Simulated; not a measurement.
**NaSi3W (element-swapped structure): how the settings move a single-point run**

How sensitive is a single-point run of NaSi3W (element-swapped structure) to its settings? A reference run comes first, then four runs with altered input.

Method: reference: DFT PBEsol, plane waves, PAW, scalar-relativistic, no spin polarisation.

**1. The starting structure**

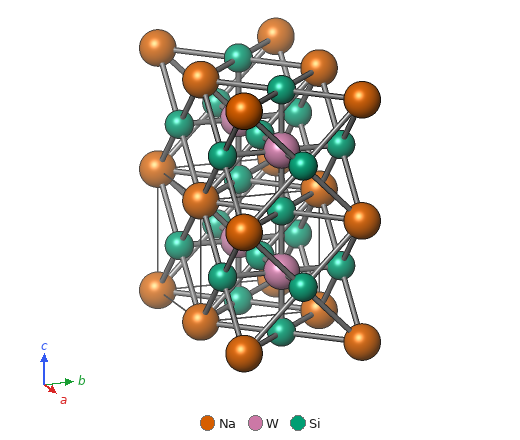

Start, viewed slightly off an axis; sodium orange, tungsten pink, silicon teal. 2×1×2 cells are drawn. Atoms on the faces are drawn again on the opposite ones.

Structure file:

```cif
data_structure
_symmetry_space_group_name_H-M 'Pm-3m'
_symmetry_Int_Tables_number 221
_cell_length_a 4.3576
_cell_length_b 4.3576
_cell_length_c 4.3576
_cell_angle_alpha 90.000
_cell_angle_beta 90.000
_cell_angle_gamma 90.000
_cell_volume 82.75
loop_
_atom_site_label
_atom_site_type_symbol
_atom_site_symmetry_multiplicity
_atom_site_Wyckoff_symbol
_atom_site_fract_x
_atom_site_fract_y
_atom_site_fract_z
_atom_site_occupancy
Na1 Na 1 a 0.00000 0.00000 0.00000 1
W1 W 1 b 0.50000 0.50000 0.50000 1
Si1 Si 3 c 0.50000 0.50000 0.00000 1
```

**2. Baseline**

The input, input.yaml:

```yaml
crystal:
  lattice:
    - [4.357631, 0.0, 0.0]
    - [0.0, 4.357631, 0.0]
    - [0.0, 0.0, 4.357631]
  atoms:
    - { symbol: Na, position: [0.0, 0.0, 0.0] }
    - { symbol: W, position: [0.5, 0.5, 0.5] }
    - { symbol: Si, position: [0.5, 0.5, 0.0] }
    - { symbol: Si, position: [0.0, 0.5, 0.5] }
    - { symbol: Si, position: [0.5, 0.0, 0.5] }
  symmetry: { tolerance: 0.0003 }
kpoints:
  mp_grid: { grid: [4, 4, 4], shift: [0, 0, 0] }
magnetization:
  spin_polarized: false
scf:
  occupations: { method: fermi_dirac }
hamiltonian:
  pseudopotentials: { kind: paw }
  xc: pbesol
basis:
  ecutwfc: 420
output:
  forces: true
  stress: true
  eigenvalues: true
  write_density: true
  write_potential: true
  elf: true
  volumetric_format: npy
```

Launch:

```bash
> dft run input.yaml --threads 1 --pin off --max-ram 2560MiB --backend cpu --events-out ev --progress --plain --runs-dir out
```

Output:

```text
Warning: RAYON_NUM_THREADS=1 ignored (pool sized by the plan → 1); use --threads N
Engine: dft, x86_64-unknown-linux-gnu
Pseudopotentials: kind: paw
Pseudopotential: Na, paw, valence charge 9, recommended cutoff 420 eV (normal), Na.paw
Pseudopotential: W, paw, valence charge 14, recommended cutoff 420 eV (normal), W.paw
Pseudopotential: Si, paw, valence charge 4, recommended cutoff 420 eV (normal), Si.paw
Functional definition: PBEsol
  exchange = pbesol_x
  correlation = pbesol_c
Crystal: 5 atoms, lattice volume = 82.747 Å³
Basis set: ecut = 420 eV, 1647 PW (Γ), exchange–correlation on 60×60×60 points (8 copies of the dense FFT grid, shifted against one another)
Bands: 23, of which v1, the nominal top of the filled ones, is band 18 counted from 1 (17 counted from 0)
Symmetry: 48 space group operations
Space group: Pm-3m (ITA 221), of the structure as read, at distance tolerance 1.3e-3 Å
k-points: 10 of 64
Non-local potential: Na, projectors of the file, l = 0: 3, l = 1: 2, l = 2: 1
Non-local potential: W, projectors of the file, l = 0: 3, l = 1: 2, l = 2: 2, l = 3: 1
Non-local potential: Si, projectors of the file, l = 0: 2, l = 1: 2, l = 2: 2
PAW form: soft (Blöchl's): semilocal exchange-correlation on the pseudo side does not see the compensation charge
PAW frozen core: Na, regenerated for the run's functional, and the local potential with it (the file was generated under x = pbe(κ = 0.804, μ = 0.2195149727645171), c = pbe(β = 0.06672455060314922))
PAW frozen core: W, regenerated for the run's functional, and the local potential with it (the file was generated under x = pbe(κ = 0.804, μ = 0.2195149727645171), c = pbe(β = 0.06672455060314922))
PAW frozen core: Si, regenerated for the run's functional, and the local potential with it (the file was generated under x = pbe(κ = 0.804, μ = 0.2195149727645171), c = pbe(β = 0.06672455060314922))
PAW one-centre angular grid: Na, 110 points (default); XC on 64 Gauss nodes
PAW one-centre angular grid: W, 590 points (default); XC on 64 Gauss nodes
PAW one-centre angular grid: Si, 110 points (default); XC on 64 Gauss nodes
Initial density: superposition of atomic densities (neutral atoms: chi_scale 0, normalization atom), corrected by the library's trained network
Initial wavefunctions: pseudopotential atomic-orbital guess
Functional: x = pbesol(κ = 0.804, μ = 0.12345679012345678), c = pbesol(β = 0.046)
SCF iter   1: F=—  HF=-13593.097811 eV  |F-HF|=—  |Δ(HF+E_count)|=         —  Δρ=7.03e-3  dr2=4.74e-2  ethr=1.77e-3  ⟨swp⟩=5.7  Hψ=1094  notcnv=0
preconditioner: auto → Resta (q_TF=auto, 2.364 Å⁻¹)  ε∞=6.5  [insulator: Δε(μ)=0.579 eV  Ē_g=7.602 eV  σ=0.100 eV  W_gap=0.82  n_scr=18 (ndim 8)  ℏωp=17.8 eV  f_vac=0.000  D(μ)=0.63/eV (n_scr^D=0)  ε∞_Penn≈6.5]
SCF iter   2: F=—  HF=-13593.085629 eV  |F-HF|=—  |Δ(HF+E_count)|=   1.22e-2  Δρ=3.63e-3  dr2=1.81e-2  ethr=1.35e-4  ⟨swp⟩=2.0  Hψ=376  notcnv=0
SCF iter   3: F=—  HF=-13593.080118 eV  |F-HF|=—  |Δ(HF+E_count)|=   5.51e-3  Δρ=1.14e-3  dr2=1.91e-3  ethr=5.17e-5  ⟨swp⟩=2.3  Hψ=321  notcnv=0
SCF iter   4: F=—  HF=-13593.079487 eV  |F-HF|=—  |Δ(HF+E_count)|=   6.31e-4  Δρ=3.89e-4  dr2=2.02e-4  ethr=5.45e-6  ⟨swp⟩=2.9  Hψ=400  notcnv=0
SCF iter   5: F=—  HF=-13593.079427 eV  |F-HF|=—  |Δ(HF+E_count)|=   6.05e-5  Δρ=1.70e-4  dr2=2.61e-5  ethr=5.78e-7  ⟨swp⟩=2.3  Hψ=367  notcnv=0
SCF iter   6: F=—  HF=-13593.079472 eV  |F-HF|=—  |Δ(HF+E_count)|=   4.53e-5  Δρ=2.42e-5  dr2=6.38e-7  ethr=7.47e-8  ⟨swp⟩=2.2  Hψ=385  notcnv=0
SCF iter   7: F=-13593.079472 eV  HF=-13593.079472 eV  |F-HF|=2.84e-8  |Δ(HF+E_count)|=   1.88e-8  Δρ=5.23e-6  dr2=4.91e-8  ethr=2.86e-10  ⟨swp⟩=10.0  Hψ=1596  notcnv=0
SCF 1 converged in 7 iterations: F = -13593.079472 eV  dr2 = 4.91e-8
SCF converged after 7 iterations
Free energy (F): -13593.079472 eV
Harris-Foulkes:  -13593.079472 eV  (|F-HF|=2.84e-8)
Internal energy: -13593.056503 eV  (E = F + TS)
E sigma→0 (E₀):  -13593.067987 eV
Entropy (-TS):   -0.022969 eV (-4.594 meV/atom)
Fermi energy:    11.163634 eV
--- Per-component energies (eV) ---
  E_band       = -344.613381
  E_kinetic    = 718.393091
  E_local      = -2628.168738  (includes V_loc(G=0)·N_el)
  E_nonlocal   = 204.446155
  E_hartree    = 988.978244
  E_xc         = -477.640827
  E_vxc        = -441.307210  (∫ρ·V_xc dr)
  E_paw        = -10188.434354  (= ΣΔE_a)
  E_vpaw       = -175.941372  (= ΣTr[D̂ρ^β])
  E_aug_tail   = -0.000053  (compensation charges beyond the density's cutoff)
  E_ewald      = -2211.001188
  E_core_change = 0.371168  (= ΣΔE_core)
  E_smearing   = -0.022969  (= −TS)
  E_closure    = 0.000000  (closes the sum)
  Σ components = -13593.079472   (vs F -13593.079472, Δ=0.00e0)
--- Forces (eV/Å), atoms counted from 1 ---
  atom   1  Na    -0.00000000     0.00000000     0.00000000
  atom   2  W      0.00000000    -0.00000000    -0.00000000
  atom   3  Si     0.00000000     0.00000000     0.00000000
  atom   4  Si     0.00000000     0.00000000     0.00000000
  atom   5  Si    -0.00000000    -0.00000000     0.00000000
  max |Σ_I F_I| component: 5.62e-29 eV/Å
--- Stress (GPa, compression-positive) ---
       36.564693      -0.000000       0.000000
        0.000000      36.564693       0.000000
        0.000000      -0.000000      36.564693
  P = ⅓ Tr σ = 36.5647 GPa (365.647 kbar)
--- Band table (eV; the first three rows and the last of 10) ---
  k-point 0: bands = ["-62.2668", "-41.8144", "-26.9928", "-26.9928", "-26.9928", "-13.9111", "-13.9111", "-13.9111", "-1.0641", "2.8881", "2.8881", "7.6156", "7.6156", "7.6156", "8.5257", "8.5257", "8.5257", "12.2055", "12.2225", "12.2225", "12.2225", "12.9782", "12.9782"]
  k-point 1: bands = ["-62.2661", "-41.8143", "-27.0052", "-26.9927", "-26.9927", "-13.9145", "-13.9109", "-13.9109", "-0.6103", "2.7694", "2.9998", "6.6121", "7.1730", "7.1730", "8.5862", "8.6551", "8.6551", "10.6619", "12.0125", "13.1932", "13.1932", "13.2418", "14.1921"]
  k-point 2: bands = ["-62.2654", "-41.8143", "-27.0176", "-26.9927", "-26.9927", "-13.9178", "-13.9106", "-13.9106", "0.0458", "2.2999", "3.1211", "6.2149", "6.8513", "6.8513", "8.6490", "8.7275", "8.7275", "9.8592", "10.7263", "13.2857", "14.2818", "14.2818", "14.5896"]
  k-point 9: bands = ["-62.2626", "-41.8141", "-27.0172", "-27.0172", "-27.0172", "-13.9157", "-13.9157", "-13.9157", "3.7751", "3.7751", "3.7751", "4.4196", "4.9464", "4.9464", "4.9464", "6.7022", "6.7022", "11.2664", "13.5834", "13.5834", "13.5834", "16.0539", "16.0539"]
```

Wall time 1.9 s (1 thread of Intel Xeon Platinum 8488C (Sapphire Rapids), shared host); peak memory 0.39 GiB.

**3. A run with other settings**

Edit input.yaml of step 2 so:

```diff
@@ -13,3 +13,3 @@
 kpoints:
-  mp_grid: { grid: [4, 4, 4], shift: [0, 0, 0] }
+  mp_grid: { grid: [1, 1, 1], shift: [0, 0, 0] }
 magnetization:
@@ -18,2 +18,3 @@
   occupations: { method: fermi_dirac }
+  mixing: { preconditioner: kerker_dos }
 hamiltonian:
@@ -27,5 +28 @@
   eigenvalues: true
-  write_density: true
-  write_potential: true
-  elf: true
-  volumetric_format: npy
```

Launch:

```bash
> dft run input.yaml --threads 1 --pin off --max-ram 2560MiB --backend cpu --events-out ev --progress --plain --runs-dir out
```

Output:

```text
Warning: RAYON_NUM_THREADS=1 ignored (pool sized by the plan → 1); use --threads N
[... 8 set-up lines as earlier in the session ...]
Crystal: 5 atoms, lattice volume = 82.747 Å³
Basis set: ecut = 420 eV, 1647 PW (Γ), exchange–correlation on 60×60×60 points (8 copies of the dense FFT grid, shifted against one another)
Bands: 23, of which v1, the nominal top of the filled ones, is band 18 counted from 1 (17 counted from 0)
[... 2 set-up lines as earlier in the session ...]
k-points: 1
[... 13 set-up lines as earlier in the session ...]
SCF iter   1: F=—  HF=-13583.801112 eV  |F-HF|=—  |Δ(HF+E_count)|=         —  Δρ=5.25e-2  dr2=1.67e0  ethr=1.77e-3  ⟨swp⟩=5.0  Hψ=97  notcnv=0
SCF iter   2: F=—  HF=-13583.587424 eV  |F-HF|=—  |Δ(HF+E_count)|=   2.14e-1  Δρ=3.75e-2  dr2=9.78e-1  ethr=1.77e-3  ⟨swp⟩=1.0  Hψ=31  notcnv=0
SCF iter   3: F=—  HF=-13583.340237 eV  |F-HF|=—  |Δ(HF+E_count)|=   2.47e-1  Δρ=1.03e-2  dr2=1.20e-1  ethr=1.77e-3  ⟨swp⟩=2.0  Hψ=37  notcnv=0
SCF iter   4: F=—  HF=-13583.328391 eV  |F-HF|=—  |Δ(HF+E_count)|=   1.18e-2  Δρ=4.38e-3  dr2=2.46e-2  ethr=3.43e-4  ⟨swp⟩=2.0  Hψ=33  notcnv=0
SCF iter   5: F=—  HF=-13583.332256 eV  |F-HF|=—  |Δ(HF+E_count)|=   3.86e-3  Δρ=2.18e-3  dr2=9.47e-3  ethr=7.02e-5  ⟨swp⟩=2.0  Hψ=35  notcnv=0
SCF iter   6: F=—  HF=-13583.333566 eV  |F-HF|=—  |Δ(HF+E_count)|=   1.31e-3  Δρ=1.40e-3  dr2=4.26e-3  ethr=2.71e-5  ⟨swp⟩=2.0  Hψ=26  notcnv=0
SCF iter   7: F=—  HF=-13583.333061 eV  |F-HF|=—  |Δ(HF+E_count)|=   5.04e-4  Δρ=7.52e-4  dr2=1.20e-3  ethr=1.22e-5  ⟨swp⟩=2.0  Hψ=29  notcnv=0
SCF iter   8: F=—  HF=-13583.332488 eV  |F-HF|=—  |Δ(HF+E_count)|=   5.74e-4  Δρ=3.99e-4  dr2=1.80e-4  ethr=3.42e-6  ⟨swp⟩=3.0  Hψ=45  notcnv=0
SCF iter   9: F=—  HF=-13583.332526 eV  |F-HF|=—  |Δ(HF+E_count)|=   3.79e-5  Δρ=1.70e-4  dr2=3.40e-5  ethr=5.14e-7  ⟨swp⟩=2.0  Hψ=29  notcnv=0
SCF iter  10: F=—  HF=-13583.332558 eV  |F-HF|=—  |Δ(HF+E_count)|=   3.23e-5  Δρ=8.80e-5  dr2=7.91e-6  ethr=9.70e-8  ⟨swp⟩=2.0  Hψ=36  notcnv=0
SCF iter  11: F=—  HF=-13583.332563 eV  |F-HF|=—  |Δ(HF+E_count)|=   4.48e-6  Δρ=2.47e-5  dr2=2.94e-7  ethr=2.26e-8  ⟨swp⟩=2.0  Hψ=39  notcnv=0
SCF iter  12: F=-13583.332563 eV  HF=-13583.332563 eV  |F-HF|=5.03e-8  |Δ(HF+E_count)|=   9.96e-8  Δρ=9.47e-6  dr2=5.26e-8  ethr=2.86e-10  ⟨swp⟩=5.0  Hψ=96  notcnv=0
SCF 1 converged in 12 iterations: F = -13583.332563 eV  dr2 = 5.26e-8
SCF converged after 12 iterations
Free energy (F): -13583.332563 eV
Harris-Foulkes:  -13583.332563 eV  (|F-HF|=5.03e-8)
Internal energy: -13583.052231 eV  (E = F + TS)
E sigma→0 (E₀):  -13583.192397 eV
Entropy (-TS):   -0.280331 eV (-56.066 meV/atom)
Fermi energy:    11.919395 eV
--- Per-component energies (eV) ---
  E_band       = -324.886028
  E_kinetic    = 731.048434
  E_local      = -2635.105406  (includes V_loc(G=0)·N_el)
  E_nonlocal   = 197.241607
  E_hartree    = 999.830361
  E_xc         = -477.739335
  E_vxc        = -441.580529  (∫ρ·V_xc dr)
  E_paw        = -10187.697819  (= ΣΔE_a)
  E_vpaw       = -176.155812  (= ΣTr[D̂ρ^β])
  E_aug_tail   = -0.000054  (compensation charges beyond the density's cutoff)
  E_ewald      = -2211.001188
  E_core_change = 0.371168  (= ΣΔE_core)
  E_smearing   = -0.280331  (= −TS)
  E_closure    = 0.000000  (closes the sum)
  Σ components = -13583.332563   (vs F -13583.332563, Δ=0.00e0)
--- Forces (eV/Å), atoms counted from 1 ---
  atom   1  Na    -0.00000000    -0.00000000     0.00000000
  atom   2  W      0.00000000     0.00000000    -0.00000000
  atom   3  Si     0.00000000     0.00000000     0.00000000
  atom   4  Si     0.00000000    -0.00000000     0.00000000
  atom   5  Si     0.00000000    -0.00000000     0.00000000
  max |Σ_I F_I| component: 2.00e-25 eV/Å
--- Stress (GPa, compression-positive) ---
       28.999891       0.000000       0.000000
        0.000000      28.999891       0.000000
        0.000000       0.000000      28.999891
  P = ⅓ Tr σ = 28.9999 GPa (289.999 kbar)
--- Band table (eV) ---
  k-point 0: bands = ["-61.2696", "-41.8510", "-26.0769", "-26.0769", "-26.0769", "-13.9432", "-13.9432", "-13.9432", "-1.0755", "2.8581", "2.8581", "7.6279", "7.6279", "7.6279", "9.0560", "9.0560", "9.0560", "12.0836", "12.0836", "12.0836", "12.3476", "13.2088", "13.2088"]
```

Run time: 1 s. Hardware: 1 thread of Intel Xeon Platinum 8488C (Sapphire Rapids), shared host; peak memory 0.34 GiB.

**4. Can this result be trusted?**

The run converged and reported no error. That alone doesn't make the input a sound one.

Look at the input: kpoints.mp_grid.grid is [1, 1, 1]. The zone is sampled at a single point, which suits only large cells or molecules.

To undo it: set kpoints.mp_grid.grid to [4, 4, 4].

Changing the k-point mesh and mixing moves the energy by +1.95 eV/atom, and the pressure goes from 36.6 to 29.0 GPa. The energy is not variational in the mesh, so the sign tells nothing. Of the settings changed, the mesh is the one that moves energies this far.

**5. Changed: dr2_threshold 1.0e-08**

Edit input.yaml of step 2 so:

```diff
@@ -18,2 +18,3 @@
   occupations: { method: fermi_dirac }
+  convergence: { dr2_threshold: 1.0e-08 }
 hamiltonian:
@@ -27,5 +28 @@
   eigenvalues: true
-  write_density: true
-  write_potential: true
-  elf: true
-  volumetric_format: npy
```

Launch:

```bash
> dft run input.yaml --threads 1 --pin off --max-ram 2560MiB --backend cpu --events-out ev --progress --plain --runs-dir out
```

Output:

```text
Warning: output.stress: scf.convergence.dr2_threshold = 1e-8 eV is looser than the 5e-10 eV advised for a printed stress (1e-10 eV for each atom of the cell: 5). What an SCF threshold leaves in a stress goes as its square root, and in the free energy as the threshold itself, and one threshold admits the most on a small cell: of the crystals measured, under no hybrid functional and no lock of the moments, on runs that ended without the residual-converged pass, on stresses that held no estimate of that error, the worst erred by over 100 MPa in a component at 1e-7 eV an atom and by under 5 at 1e-10. Set scf.convergence.dr2_threshold to 5e-10 eV or tighter. The threshold is an SCF's pass mark: one that does not reach it within its budget of iterations ends unconverged, or closes short of it on a stop that the run arms, and scf.convergence.dr2_threshold's page says what that costs each kind of run
Warning: RAYON_NUM_THREADS=1 ignored (pool sized by the plan → 1); use --threads N
[... 8 set-up lines as earlier in the session ...]
Crystal: 5 atoms, lattice volume = 82.747 Å³
Basis set: ecut = 420 eV, 1647 PW (Γ), exchange–correlation on 60×60×60 points (8 copies of the dense FFT grid, shifted against one another)
Bands: 23, of which v1, the nominal top of the filled ones, is band 18 counted from 1 (17 counted from 0)
[... 2 set-up lines as earlier in the session ...]
k-points: 10 of 64
[... 13 set-up lines as earlier in the session ...]
SCF iter   1: F=—  HF=-13593.097811 eV  |F-HF|=—  |Δ(HF+E_count)|=         —  Δρ=7.03e-3  dr2=4.74e-2  ethr=1.77e-3  ⟨swp⟩=5.7  Hψ=1094  notcnv=0
preconditioner: auto → Resta (q_TF=auto, 2.364 Å⁻¹)  ε∞=6.5  [insulator: Δε(μ)=0.579 eV  Ē_g=7.602 eV  σ=0.100 eV  W_gap=0.82  n_scr=18 (ndim 8)  ℏωp=17.8 eV  f_vac=0.000  D(μ)=0.63/eV (n_scr^D=0)  ε∞_Penn≈6.5]
SCF iter   2: F=—  HF=-13593.085629 eV  |F-HF|=—  |Δ(HF+E_count)|=   1.22e-2  Δρ=3.63e-3  dr2=1.81e-2  ethr=1.35e-4  ⟨swp⟩=2.0  Hψ=376  notcnv=0
SCF iter   3: F=—  HF=-13593.080118 eV  |F-HF|=—  |Δ(HF+E_count)|=   5.51e-3  Δρ=1.14e-3  dr2=1.91e-3  ethr=5.17e-5  ⟨swp⟩=2.3  Hψ=321  notcnv=0
SCF iter   4: F=—  HF=-13593.079487 eV  |F-HF|=—  |Δ(HF+E_count)|=   6.31e-4  Δρ=3.89e-4  dr2=2.02e-4  ethr=5.45e-6  ⟨swp⟩=2.9  Hψ=400  notcnv=0
SCF iter   5: F=—  HF=-13593.079427 eV  |F-HF|=—  |Δ(HF+E_count)|=   6.05e-5  Δρ=1.70e-4  dr2=2.61e-5  ethr=5.78e-7  ⟨swp⟩=2.3  Hψ=367  notcnv=0
SCF iter   6: F=—  HF=-13593.079465 eV  |F-HF|=—  |Δ(HF+E_count)|=   3.78e-5  Δρ=2.42e-5  dr2=6.38e-7  ethr=7.47e-8  ⟨swp⟩=2.2  Hψ=383  notcnv=0
SCF iter   7: F=—  HF=-13593.079472 eV  |F-HF|=—  |Δ(HF+E_count)|=   7.44e-6  Δρ=5.21e-6  dr2=4.90e-8  ethr=1.82e-9  ⟨swp⟩=2.0  Hψ=316  notcnv=0
SCF iter   8: F=-13593.079472 eV  HF=-13593.079472 eV  |F-HF|=2.87e-10  |Δ(HF+E_count)|=   6.29e-9  Δρ=1.04e-6  dr2=1.46e-9  ethr=2.86e-11  ⟨swp⟩=5.1  Hψ=874  notcnv=0
SCF 1 converged in 8 iterations: F = -13593.079472 eV  dr2 = 1.46e-9
SCF converged after 8 iterations
Free energy (F): -13593.079472 eV
Harris-Foulkes:  -13593.079472 eV  (|F-HF|=2.87e-10)
Internal energy: -13593.056502 eV  (E = F + TS)
E sigma→0 (E₀):  -13593.067987 eV
Entropy (-TS):   -0.022970 eV (-4.594 meV/atom)
Fermi energy:    11.163628 eV
--- Per-component energies (eV) ---
  E_band       = -344.615313
  E_kinetic    = 718.394736
  E_local      = -2628.174952  (includes V_loc(G=0)·N_el)
  E_nonlocal   = 204.446357
  E_hartree    = 988.983257
  E_xc         = -477.641139
  E_vxc        = -441.307607  (∫ρ·V_xc dr)
  E_paw        = -10188.434688  (= ΣΔE_a)
  E_vpaw       = -175.941558  (= ΣTr[D̂ρ^β])
  E_aug_tail   = -0.000053  (compensation charges beyond the density's cutoff)
  E_ewald      = -2211.001188
  E_core_change = 0.371168  (= ΣΔE_core)
  E_smearing   = -0.022970  (= −TS)
  E_closure    = -0.000000  (closes the sum)
  Σ components = -13593.079472   (vs F -13593.079472, Δ=0.00e0)
--- Forces (eV/Å), atoms counted from 1 ---
  atom   1  Na    -0.00000000     0.00000000     0.00000000
  atom   2  W      0.00000000    -0.00000000     0.00000000
  atom   3  Si    -0.00000000     0.00000000     0.00000000
  atom   4  Si     0.00000000    -0.00000000     0.00000000
  atom   5  Si    -0.00000000     0.00000000     0.00000000
  max |Σ_I F_I| component: 4.23e-29 eV/Å
--- Stress (GPa, compression-positive) ---
       36.564281      -0.000000       0.000000
        0.000000      36.564281       0.000000
        0.000000       0.000000      36.564281
  P = ⅓ Tr σ = 36.5643 GPa (365.643 kbar)
--- Band table (eV; the first three rows and the last of 10) ---
  k-point 0: bands = ["-62.2669", "-41.8144", "-26.9929", "-26.9929", "-26.9929", "-13.9112", "-13.9112", "-13.9112", "-1.0641", "2.8881", "2.8881", "7.6155", "7.6155", "7.6155", "8.5256", "8.5256", "8.5256", "12.2054", "12.2225", "12.2225", "12.2225", "12.9782", "12.9782"]
  k-point 1: bands = ["-62.2662", "-41.8144", "-27.0053", "-26.9928", "-26.9928", "-13.9145", "-13.9109", "-13.9109", "-0.6103", "2.7694", "2.9998", "6.6121", "7.1729", "7.1729", "8.5861", "8.6551", "8.6551", "10.6619", "12.0125", "13.1932", "13.1932", "13.2418", "14.1920"]
  k-point 2: bands = ["-62.2655", "-41.8143", "-27.0177", "-26.9928", "-26.9928", "-13.9179", "-13.9107", "-13.9107", "0.0458", "2.2999", "3.1210", "6.2149", "6.8513", "6.8513", "8.6489", "8.7275", "8.7275", "9.8593", "10.7263", "13.2856", "14.2818", "14.2818", "14.5895"]
  k-point 9: bands = ["-62.2627", "-41.8142", "-27.0173", "-27.0173", "-27.0173", "-13.9158", "-13.9158", "-13.9158", "3.7751", "3.7751", "3.7751", "4.4196", "4.9464", "4.9464", "4.9464", "6.7021", "6.7021", "11.2664", "13.5834", "13.5834", "13.5834", "16.0539", "16.0539"]
```

It took 1.5 s on 1 thread of Intel Xeon Platinum 8488C (Sapphire Rapids), shared host; peak memory 0.38 GiB.

The changed convergence setting doesn't alter the result here (within 0.5 meV/atom).

(Part 1 of 2 ends here.)
